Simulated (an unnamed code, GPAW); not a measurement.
# Ballistic transport through cyanobenzenedithiol between two Pd chains, from relaxation to T(E), part 3 of 4

Aim: the conductance of cyanobenzenedithiol between two Pd chains after relaxation, and whether geometry, basis or functional moves it most.

GPAW 26.7.0 and the unnamed code; unnamed-code plane waves; relaxation of the junction with the lead ends held (the session's first sound run).

So far, transmission at the Fermi level (one spin): step 3 (plane-wave reference (PBE)) 0.849. Also conductance of the perfect lead (G₀): step 3 3.99.

### 4. GPAW, dzp

Localised orbitals split the wire into layers that couple to their neighbours alone, which is what the Green's function method needs; double zeta with polarisation is the usual level for numbers.

This step: GPAW LCAO, PAW setups; Landauer transmission from Green's functions with principal layers (ASE), zero bias (GPAW 26.7.0).

Contents of run.py:

```python
import json
import numpy as np
from ase import Atoms
from ase.transport.calculators import TransportCalculator
from gpaw import GPAW, FermiDirac
from gpaw.lcao.tools import get_lcao_hamiltonian
from scipy.linalg import eigh

# The junction with lead layers at both ends, along the third cell vector
device = Atoms(
    ['Pd', 'Pd', 'Pd', 'Pd', 'Pd', 'Pd', 'Pd', 'Pd', 'S', 'C', 'H', 'H', 'C', 'C', 'C', 'C', 'H', 'C', 'C', 'N', 'S', 'Pd', 'Pd', 'Pd', 'Pd', 'Pd', 'Pd', 'Pd', 'Pd'],
    positions=[
        [7.13143, 4.58739, 1.25000],
        [7.13143, 4.58739, 3.75000],
        [7.13143, 4.58739, 6.25000],
        [7.13143, 4.58739, 8.75000],
        [7.13143, 4.58739, 11.25000],
        [7.13143, 4.58739, 13.75000],
        [7.03249, 4.67167, 16.38519],
        [7.42648, 4.55220, 19.08272],
        [6.19800, 5.21211, 20.83824],
        [6.41016, 4.89815, 22.56039],
        [8.50059, 4.31050, 22.70419],
        [4.32780, 5.43195, 22.83518],
        [7.58094, 4.51144, 23.25308],
        [5.24200, 5.13022, 23.34719],
        [7.57270, 4.38238, 24.65562],
        [5.22630, 4.97379, 24.72267],
        [4.29977, 5.13825, 25.27351],
        [8.74636, 3.97163, 25.38100],
        [6.38896, 4.59121, 25.42481],
        [9.82050, 3.57820, 25.72726],
        [6.29970, 4.17729, 27.15375],
        [8.49323, 3.89182, 27.54567],
        [6.91275, 4.93219, 29.35039],
        [7.13143, 4.58739, 31.98522],
        [7.13143, 4.58739, 34.48522],
        [7.13143, 4.58739, 36.98522],
        [7.13143, 4.58739, 39.48522],
        [7.13143, 4.58739, 41.98522],
        [7.13143, 4.58739, 44.48522]],
    cell=[[14.26286, 0.0, 0.0], [0.0, 9.17478, 0.0], [0.0, 0.0, 45.73522]],
    pbc=True)

# One principal layer of the lead: the first 5 atoms of the device
lead = Atoms(
    ['Pd', 'Pd', 'Pd', 'Pd', 'Pd'],
    positions=[
        [7.13143, 4.58739, 1.25000],
        [7.13143, 4.58739, 3.75000],
        [7.13143, 4.58739, 6.25000],
        [7.13143, 4.58739, 8.75000],
        [7.13143, 4.58739, 11.25000]],
    cell=[[14.26286, 0.0, 0.0], [0.0, 9.17478, 0.0], [0.0, 0.0, 12.5]],
    pbc=True)

settings = dict(mode='lcao', basis='dzp', xc='PBE', h=0.18,
                occupations=FermiDirac(0.1), maxiter=250,
                mixer=dict(beta=0.1, nmaxold=8, weight=100.0),
                convergence=dict(density=0.0001))
energies = np.arange(-2, 2 + 1e-9, 0.025)
eta = 0.0001
n1, n2 = 1, 1
# k and -k transmit alike, so half of the mesh across the current serves
mesh = [(i, j) for i in range(n1) for j in range(n2) if (i, j) <= (-i % n1, -j % n2)]
weights = np.array([1 if (i, j) == (-i % n1, -j % n2) else 2 for i, j in mesh]) / (n1 * n2)


def ground_state(atoms, size, txt):
    atoms.calc = GPAW(kpts={'size': size, 'gamma': True}, symmetry={'tolerance': 1e-3}, txt=txt, **settings)
    atoms.get_potential_energy()
    return atoms.calc.get_fermi_level()


def blocks(atoms, fermi, points, nz, cells):
    """H - E_F S and S between cell 0 and the cells above it, at each point across the current."""
    kz = np.arange(nz) / nz
    calc = atoms.calc.fixed_density(kpts=[(*k, z) for k in points for z in kz], symmetry='off', txt=None)
    H, S = get_lcao_hamiltonian(calc)
    H = (H - fermi * S).reshape(len(H), len(points), nz, *S.shape[1:])
    S = S.reshape(H.shape[1:])
    phases = [np.exp(-2j * np.pi * kz * R) / nz for R in cells]
    return [(np.einsum('skzij,z->ksij', H, p), np.einsum('kzij,z->kij', S, p)) for p in phases]


def pair(a, b):
    return np.block([[a, b], [b.T.conj(), a]])


def count_channels(h, s, cells, nk=240):
    """Half the number of times that the lead's bands cross each energy, unfolded to its shortest repeat."""
    b = len(h) // cells
    bands = []
    for k in (np.arange(nk + 1) + 0.5) / nk:
        hk, sk = h[:b, :b].copy(), s[:b, :b].copy()
        for R in range(1, cells):
            phase, block = np.exp(2j * np.pi * k * R), slice(R * b, (R + 1) * b)
            hk += h[:b, block] * phase + (h[:b, block] * phase).T.conj()
            sk += s[:b, block] * phase + (s[:b, block] * phase).T.conj()
        w, u = eigh(sk)
        x = u[:, w > 1e-5] / w[w > 1e-5]**0.5  # drop near-dependent combinations
        bands.append(np.r_[eigh(x.T.conj() @ hk @ x, eigvals_only=True), [1e9] * (w <= 1e-5).sum()])
    below = np.array(bands)[:, :, None] < energies
    return (below[1:] != below[:-1]).sum((0, 1)) / 2


fermi_lead = ground_state(lead, (1, 1, 9), 'lead.txt')
fermi_device = ground_state(device, (1, 1, 2), 'device.txt')
T, channels, eigen, tail, misfit, shifts = [], [], [], 0.0, 0.0, []
for first in range(0, len(mesh), 132):
    points = [(i / n1, j / n2) for i, j in mesh[first:first + 132]]
    (H0k, S0k), (H1k, S1k), (H2k, _) = blocks(lead, fermi_lead, points, 5, range(3))
    [(Hk, Sk)] = blocks(device, fermi_device, points, 2, [0])
    tail = max(tail, abs(H2k).max())
    for H0, S0, H1, S1, H, S in zip(H0k, S0k, H1k, S1k, Hk, Sk):
        n = len(S0)
        # Shift the lead onto the potential of the device's first layer
        shift = ((H[:, 0, 0] - H0[:, 0, 0]) / S0[0, 0]).real.mean()
        shifts.append(shift)
        misfit = max(misfit, abs(H[:, :n, :n] - H0 - shift * S0).max())
        Tk, Ck, Ek = [], [], []
        for s in range(len(H)):
            t = s % len(H0)  # a lead without moments serves both spins
            h1, s1 = pair(H0[t] + shift * S0, H1[t] + shift * S1), pair(S0, S1)
            leads = dict(h1=h1, s1=s1, energies=energies, eta=eta, eta1=eta, eta2=eta)
            calc = TransportCalculator(h=H[s], s=S, eigenchannels=3, **leads)
            Tk.append(calc.get_transmission())
            Ek.append(np.sort(calc.eigenchannels_ne, axis=0)[::-1])
            Ck.append(count_channels(h1, s1, 10))
        T.append(Tk)
        channels.append(Ck)
        eigen.append(Ek)
T, channels = np.array(T), np.array(channels)
mean, open_channels = np.einsum('kse,k->se', T, weights), np.einsum('kse,k->se', channels, weights)

print(f'basis functions: device {len(S)}, principal layer {n}')
print(f'Fermi level: lead {fermi_lead:.4f} eV, device {fermi_device:.4f} eV; lead shifted by {np.mean(shifts):.4f} eV')
print(f'largest coupling past the next layer {tail:.2e} eV, largest misfit of the first layer {misfit:.3f} eV')
print('  E-E_F (eV)   ' + 'T (one spin)  channels')
for e, t, c in zip(energies, mean.T, open_channels.T):
    print(f'{e:10.3f}  ', *[f'{x:11.4e}' for x in t], *[f'{x:9.4f}' for x in c])

kT = 8.617333e-5 * 300
fine = np.linspace(energies[0], energies[-1], 4001)
both = np.exp(np.interp(fine, energies, np.log(np.maximum(mean.sum(0) * 2 / len(mean), 1e-30))))
fermi = lambda mu: 1 / (1 + np.exp(np.clip((fine - mu) / kT, -200, 200)))
slope = fermi(0) * (1 - fermi(0)) / kT
G = np.trapezoid(both * slope, fine) / 2
seebeck = -np.trapezoid(both * slope * fine, fine) / (2 * G * 300) * 1e6
print(f'conductance at 300 K: {G:.5g} G0 a cell; thermopower {seebeck:.4g} uV/K')
bias = [0.1, 0.2, 0.5, 1.0, 1.5, 2.0]
current = [38.74 * np.trapezoid(both * (fermi(V / 2) - fermi(-V / 2)), fine) for V in bias]
for V, I in zip(bias, current):
    print(f'current from the zero-bias T(E) at {V} V: {I:.5g} uA')
zero = abs(energies).argmin()
json.dump(dict(energies=energies.tolist(), T=mean.tolist(), channels=open_channels.tolist(), G=G, seebeck=seebeck,
               bias=bias, current=current, tail=tail, misfit=misfit, shift=np.mean(shifts), n_device=len(S), n_lead=n,
               fermi=[fermi_lead, fermi_device], energy=device.get_potential_energy(),
               moments=device.get_magnetic_moments().tolist(), mesh=mesh, weights=weights.tolist(),
               T_k=T[:, :, zero].tolist(), eigen=np.array(eigen[0]).tolist()), open('result.json', 'w'))
```

Command:

```console
> OMP_NUM_THREADS=1 OPENBLAS_NUM_THREADS=1 python run.py
```

What it wrote:

```text
basis functions: device 577, principal layer 135
Fermi level: lead -4.4198 eV, device -4.2287 eV; lead shifted by -0.0027 eV
largest coupling past the next layer 1.07e-04 eV, largest misfit of the first layer 0.021 eV
  E-E_F (eV)   T (one spin)  [channel counts left out]
    -2.000    2.4824e-01
    -1.975    3.8382e-01
    -1.950    5.9414e-01
    -1.925    8.2185e-01
    -1.900    8.7635e-01
    -1.875    7.2893e-01
    -1.850    5.7944e-01
    -1.825    5.4606e-01
    -1.800    5.1700e-01
    -1.775    4.0337e-01
    -1.750    3.1863e-01
    -1.725    2.6823e-01
    -1.700    2.3811e-01
    -1.675    2.1894e-01
    -1.650    2.0251e-01
    -1.625    1.7848e-01
[...]
1.825    2.8633e-03
     1.850    2.8607e-03
     1.875    2.8555e-03
     1.900    2.8457e-03
     1.925    2.8282e-03
     1.950    2.7972e-03
     1.975    2.7421e-03
     2.000    2.6394e-03
conductance at 300 K: 0.78485 G0 a cell; thermopower 22.05 uV/K
current from the zero-bias T(E) at 0.1 V: 5.9948 uA
current from the zero-bias T(E) at 0.2 V: 11.455 uA
current from the zero-bias T(E) at 0.5 V: 21.901 uA
current from the zero-bias T(E) at 1.0 V: 27.531 uA
current from the zero-bias T(E) at 1.5 V: 37.321 uA
current from the zero-bias T(E) at 2.0 V: 42.031 uA
```

This step gave:

```
conductance                                    : 0.7848 G₀
largest coupling past the next principal layer : 1.07e-4 eV
largest misfit of the first principal layer    : 0.02057 eV
shift that aligns the lead                     : -0.002694 eV
basis functions of the junction                : 577
basis functions of a principal layer           : 135
transmission at the Fermi level (one spin)     : 0.8137
```

One spin. Table of transmission, zone mean by energy, zero at the Fermi level:

```csv
energy (eV),"transmission, zone mean"
-2.000,0.248
-1.900,0.876
-1.800,0.517
-1.600,0.140
-1.400,0.0591
-1.200,0.243
-1.000,0.139
-0.850,0.305
-0.800,0.232
-0.650,0.744
-0.600,0.617
-0.400,0.179
-0.200,0.707
-0.075,0.922
0.000,0.814
0.150,0.355
0.200,0.00148
0.400,0.00501
0.600,0.00458
0.800,0.00396
1.000,0.00350
1.200,0.00318
1.400,0.00298
1.600,0.00289
1.800,0.00286
2.000,0.00264
```

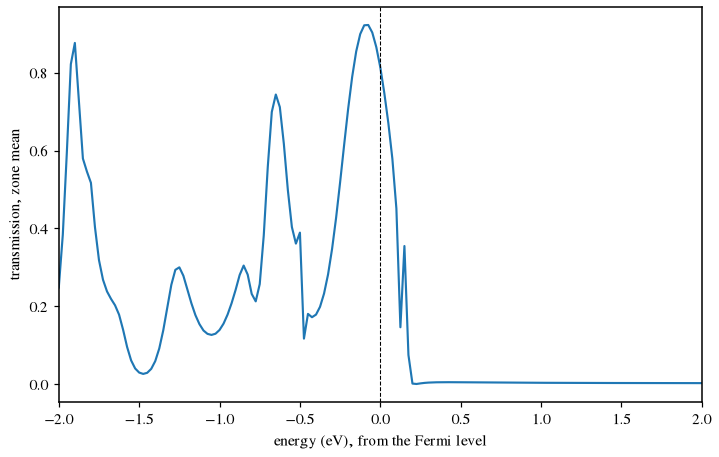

Transmission, zone mean against energy.

Not self-consistent under bias; the bias window is split evenly. Table of current through one cell, from the zero-bias transmission by bias:

| bias (V) | current through one cell, from the zero-bias transmission (μA) |
| --- | --- |
| 0.100 | 5.99 |
| 0.200 | 11.5 |
| 0.500 | 21.9 |
| 1.000 | 27.5 |
| 1.500 | 37.3 |
| 2.000 | 42.0 |

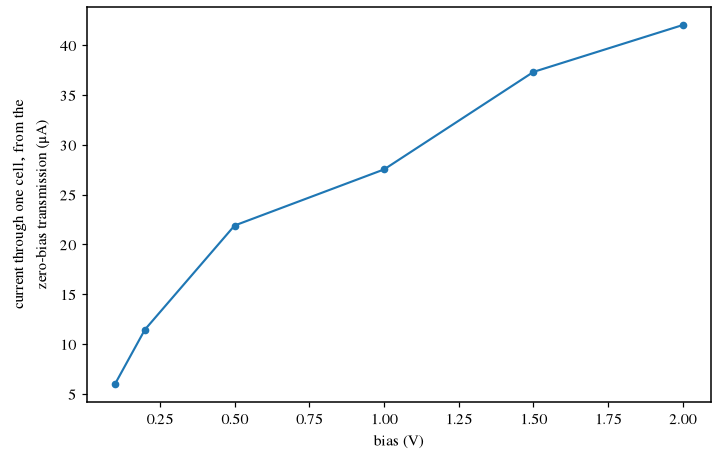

Current through one cell, from the zero-bias transmission, plotted against bias.

The transmission of the three most open eigenchannels by energy, zero at the Fermi level:

```csv
energy (eV),channel 1,channel 2,channel 3
-2.000,0.237,0.0111,2.3e-5
-1.800,0.476,0.0406,2.0e-4
-1.600,0.135,0.00460,3.0e-6
-1.400,0.0581,0.00103,0
-1.200,0.234,0.00947,3.2e-4
-1.000,0.122,0.0153,0.00137
-0.800,0.227,0.00385,4.7e-4
-0.600,0.616,9.2e-4,1.5e-4
-0.400,0.177,0.00137,4.5e-4
-0.200,0.699,0.00767,2.2e-4
0.000,0.810,0.00319,5.1e-5
0.200,0.00148,3.1e-10,3.1e-10
0.400,0.00501,3.8e-10,0
0.600,0.00458,3.8e-10,0
0.800,0.00396,3.8e-10,0
1.000,0.00350,3.8e-10,0
1.200,0.00318,3.7e-10,0
1.400,0.00298,3.6e-10,0
1.600,0.00289,3.4e-10,0
1.800,0.00286,3.1e-10,0
2.000,0.00264,2.8e-10,0
```

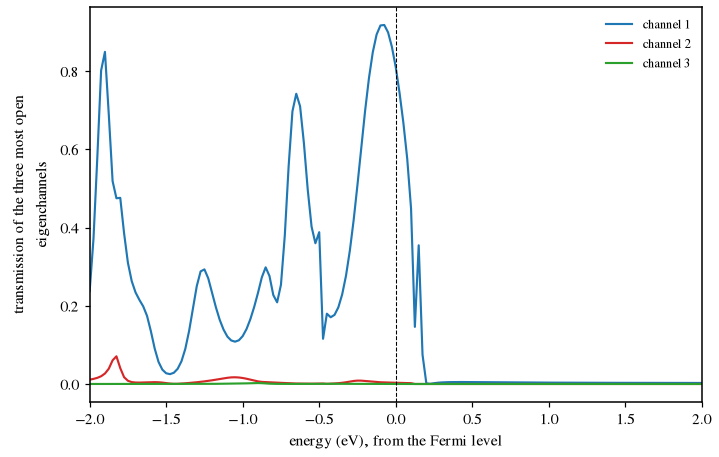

Transmission of the three most open eigenchannels, plotted against energy.

At the Fermi level T is 0.814 against 0.849 in plane waves. At 0.125 eV T drops to or jumps from 0.146 where the lead's channel count changes: a band edge of the lead lies in the thermal window, and enters the average. Couplings past the next layer reach 1.1e-4 eV, small enough to drop; the matrix elements of the cell's first layer differ from the bulk lead's by up to 0.021 eV. That layer keeps its own values in the calculation, and only beyond it is the lead taken as perfect. The Fermi levels of lead and junction count from different zeros of potential, one for each periodic cell; with both set to zero, the small remaining shift is what aligns them. By hand: G = 0.7848 × 77.48 μS = 60.8 μS, a resistance of 16.4 kΩ; at 0.1 V a linear junction would pass 6.08 μA, and the integral over the bias window gives 5.99 μA.

### 5. GPAW, szp: basis = "szp(dzp)"

One radial function a shell plus polarisation makes the matrices smaller; the question is what that costs.

run.py, as its differences from that of step 4:

```diff
@@ -56,3 +56,3 @@
 
-settings = dict(mode='lcao', basis='dzp', xc='PBE', h=0.18,
+settings = dict(mode='lcao', basis='szp(dzp)', xc='PBE', h=0.18,
                 occupations=FermiDirac(0.1), maxiter=250,
```

What it wrote:

```text
basis functions: device 342, principal layer 75
Fermi level: lead -4.5800 eV, device -4.5558 eV; lead shifted by 0.0001 eV
largest coupling past the next layer 1.09e-04 eV, largest misfit of the first layer 0.033 eV
  E-E_F (eV)   T (one spin)  [channel counts left out]
    -2.000    8.4689e-01
    -1.975    6.2946e-01
    -1.950    4.5254e-01
[...]
1.975    2.8250e-03
     2.000    2.9590e-03
conductance at 300 K: 0.4801 G0 a cell; thermopower 68.33 uV/K
current from the zero-bias T(E) at 0.1 V: 3.6689 uA
current from the zero-bias T(E) at 0.2 V: 7.2469 uA
current from the zero-bias T(E) at 0.5 V: 15.918 uA
current from the zero-bias T(E) at 1.0 V: 21.096 uA
current from the zero-bias T(E) at 1.5 V: 30.608 uA
current from the zero-bias T(E) at 2.0 V: 38.211 uA
```

Numbers from this step:

* conductance: 0.4801 G₀
* largest coupling past the next principal layer: 1.09e-4 eV
* largest misfit of the first principal layer: 0.03270 eV
* shift that aligns the lead: 1.28e-4 eV
* basis functions of the junction: 342
* basis functions of a principal layer: 75
* transmission at the Fermi level (one spin): 0.5356

The conductance, 0.480 G₀, lies 39 % below that of the dzp run. At 0.1 eV T drops to or jumps from 0.289 where the lead's channel count changes: a band edge of the lead lies in the thermal window, and enters the average.

### 6. GPAW, sz: basis = "sz(dzp)"

One function for each valence shell of the setup, as for a first survey of a large system.

run.py, as its differences from that of step 5:

```diff
@@ -56,3 +56,3 @@
 
-settings = dict(mode='lcao', basis='szp(dzp)', xc='PBE', h=0.18,
+settings = dict(mode='lcao', basis='sz(dzp)', xc='PBE', h=0.18,
                 occupations=FermiDirac(0.1), maxiter=250,
```

What it wrote:

```text
basis functions: device 235, principal layer 60
Fermi level: lead -4.6029 eV, device -4.6221 eV; lead shifted by 0.0008 eV
largest coupling past the next layer 1.08e-04 eV, largest misfit of the first layer 0.020 eV
  E-E_F (eV)   T (one spin)  channels
    -2.000    6.0918e-01    3.0000
    -1.975    4.4231e-01    3.0000
    -1.950    3.6814e-01    3.0000
[...]
1.975    2.7334e-03    1.0000
     2.000    2.8348e-03    1.0000
conductance at 300 K: 0.55473 G0 a cell; thermopower 60.69 uV/K
current from the zero-bias T(E) at 0.1 V: 4.2498 uA
current from the zero-bias T(E) at 0.2 V: 8.3219 uA
current from the zero-bias T(E) at 0.5 V: 17.359 uA
current from the zero-bias T(E) at 1.0 V: 22.451 uA
current from the zero-bias T(E) at 1.5 V: 30.77 uA
current from the zero-bias T(E) at 2.0 V: 37.058 uA
```

This step gave:

```
conductance                                    : 0.5547 G₀
largest coupling past the next principal layer : 1.08e-4 eV
largest misfit of the first principal layer    : 0.02015 eV
shift that aligns the lead                     : 7.50e-4 eV
basis functions of the junction                : 235
basis functions of a principal layer           : 60
transmission at the Fermi level (one spin)     : 0.5880
```

One spin. The transmission, zone mean by energy, zero at the Fermi level:

```csv
energy (eV),"transmission, zone mean"
-2.0000,0.609
-1.7500,0.126
-1.5000,0.0164
-1.3000,0.296
-1.2500,0.263
-1.0000,0.136
-0.7500,0.601
-0.5500,0.326
-0.5000,0.271
-0.2500,0.433
-0.1250,0.971
0.0000,0.588
0.1000,0.300
0.2500,0.00126
0.5000,0.00204
0.7500,0.00214
1.0000,0.00220
1.2500,0.00234
1.5000,0.00279
1.7500,0.00123
2.0000,0.00283
```

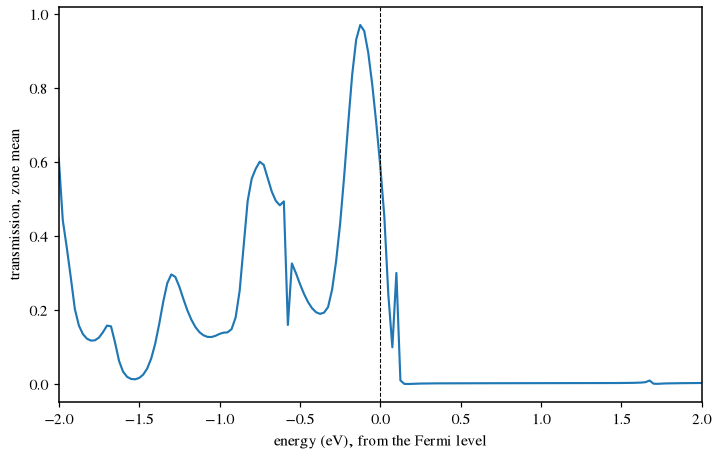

Transmission, zone mean, plotted against energy.

The conductance, 0.555 G₀, lies 29 % below that of the dzp run. At 0.075 eV T drops to or jumps from 0.0993 where the lead's channel count changes: a band edge of the lead lies in the thermal window, and enters the average.

### 7. revPBE in the dzp basis: xc = "revPBE"

Back in the dzp basis, the functional changes from PBE to revPBE, to set the spread between functionals beside that between bases.

run.py, as its differences from that of step 6:

```diff
@@ -56,3 +56,3 @@
 
-settings = dict(mode='lcao', basis='sz(dzp)', xc='PBE', h=0.18,
+settings = dict(mode='lcao', basis='dzp', xc='revPBE', h=0.18,
                 occupations=FermiDirac(0.1), maxiter=250,
```

What it wrote:

```text
basis functions: device 577, principal layer 135
Fermi level: lead -4.2703 eV, device -4.0912 eV; lead shifted by -0.0025 eV
largest coupling past the next layer 1.03e-04 eV, largest misfit of the first layer 0.021 eV
  E-E_F (eV)   T (one spin)  [channel counts left out]
    -2.000    2.5479e-01
    -1.975    3.9478e-01
    -1.950    6.1012e-01
[...]
1.975    2.7589e-03
     2.000    2.6977e-03
conductance at 300 K: 0.76392 G0 a cell; thermopower 24.81 uV/K
current from the zero-bias T(E) at 0.1 V: 5.8361 uA
current from the zero-bias T(E) at 0.2 V: 11.172 uA
current from the zero-bias T(E) at 0.5 V: 21.621 uA
current from the zero-bias T(E) at 1.0 V: 27.286 uA
current from the zero-bias T(E) at 1.5 V: 37.221 uA
current from the zero-bias T(E) at 2.0 V: 41.986 uA
```

This step gave:

- conductance: 0.7639 G₀
- largest coupling past the next principal layer: 1.03e-4 eV
- largest misfit of the first principal layer: 0.02141 eV
- shift that aligns the lead: -0.002464 eV
- basis functions of the junction: 577
- basis functions of a principal layer: 135
- transmission at the Fermi level (one spin): 0.7917

The conductance, 0.764 G₀, lies 2.7 % below that of the dzp run. At 0.125 eV T drops to or jumps from 0.142 where the lead's channel count changes: a band edge of the lead lies in the thermal window, and enters the average.

(Part 3 of 4 ends here.)

[Logs are printed without paths, hosts, clocks, repeated set-up lines and the standing remarks that a program may print on its own settings, such as how far it seeks lower states.]

[Hosts, paths, dates, database ids (printed as entryN), source tags and the programs' standing remarks are cut or masked in the printed files.]
